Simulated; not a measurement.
## BP (model cell, started as NiAs type), mode at Γ of 441.0i cm⁻¹, pattern of space group no. 186: energy from the parent against largest atomic shift, fitted and tested on a withheld row

System: BP (model cell, started as NiAs type), mode at Γ of 441.0i cm⁻¹, pattern of space group no. 186, 2 B and 2 P in the cell. Cell as run: a = 3.066, b = 3.066, c = 5.077 Å, angles 90.0, 90.0, 120.0°, 4 atoms. From the study “What BP (model cell, started as NiAs type) distorts into”.

Method: DFT PBE, scalar-relativistic, plane waves, PAW; PAW set soft_1. Settings shared by all rows: cutoff 420 eV. Each path keeps the symmetry of its pattern, so a lower phase may lie along a pattern not tried. A phonon run warned that its eigensolver left some bands unconverged in a pass. The starting cell was built on a prototype and not taken from a measurement, so the phase need not exist.

The table, with one value held back:

```tsv
largest atomic shift (Å)	energy from the parent (meV/atom)
0	0.0
0.04	-4.1
0.08	-15.7
0.14	-45.3
0.22	-102.7
0.32	-190.1
0.45	?
0.6	-309.4
```

Choose a law, fit it, and give the withheld energy from the parent (largest atomic shift = 0.45 Å).

**Law.** Measured from the parent, where it is zero, the energy is expanded in even powers of the amplitude, as for a mode whose two signs are alike. In symbols, E = c2 u² + c4 u⁴ + c6 u⁶, with energy from the parent in meV/atom.

**Fit.** Least squares on 6 rows gives c2 = -2399.2, c4 = 5720.93 and c6 = -4010.66.

```tsv
largest atomic shift (Å)	computed	fit	computed − fit
0.04	-4.1	-3.82	-0.28
0.08	-15.7	-15.12	-0.58
0.14	-45.3	-44.86	-0.44
0.22	-102.7	-103.17	0.47
0.32	-190.1	-190.00	-0.10
0.6	-309.4	-309.40	0.00
```

The quadratic term is negative, so the parent is unstable along this mode; the fit's minimum lies at u = 0.559 Å, 313 meV/atom down.

**Prediction.** At largest atomic shift = 0.45 Å the law predicts -284.55 meV/atom. The computed value is -280.1 meV/atom, 4.45 above the prediction (1.6 % of it). The row lies between fitted rows, so this is an interpolation. The miss is 12 times the rms residual of the fit, 0.37.

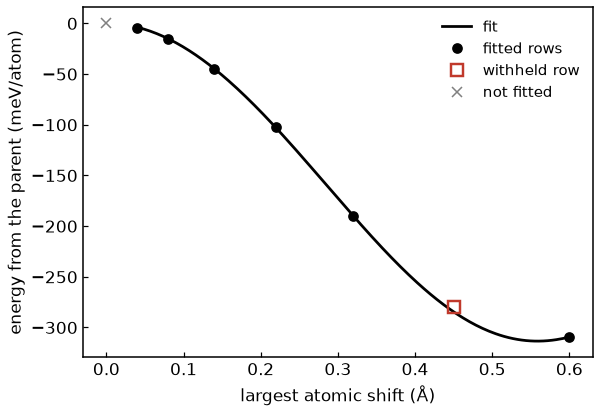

The rows, the fitted law and the withheld row.

Wall times in the study that this comes from, which may hold more runs than are used here (PBE, BP, 4 atoms, cutoff 420 eV), all on 4 threads of Arm Neoverse V1, shared host:

| run | k-mesh | q-mesh | runs | wall time |
| --- | --- | --- | --- | --- |
| SCF | 6×6×4 | – | 1 | 0.29 s |
| cell relaxation | 15×15×8 | – | 2 | 3.1 to 9.2 s each |
| DFPT phonons | 15×15×8 | – | 1 | 24 s |
| DFPT phonons | 15×15×8 | 3×3×2 | 1 | 2.8 min |
| SCF | 15×15×8 | – | 8 | 1 to 2.2 s each |

[Logs are printed without paths, hosts, clocks, repeated set-up lines and the standing remarks that a program may print on its own settings, such as how far it seeks lower states.]

[Hosts, paths, dates, database ids (printed as entryN), source tags and the programs' standing remarks are cut or masked in the printed files.]
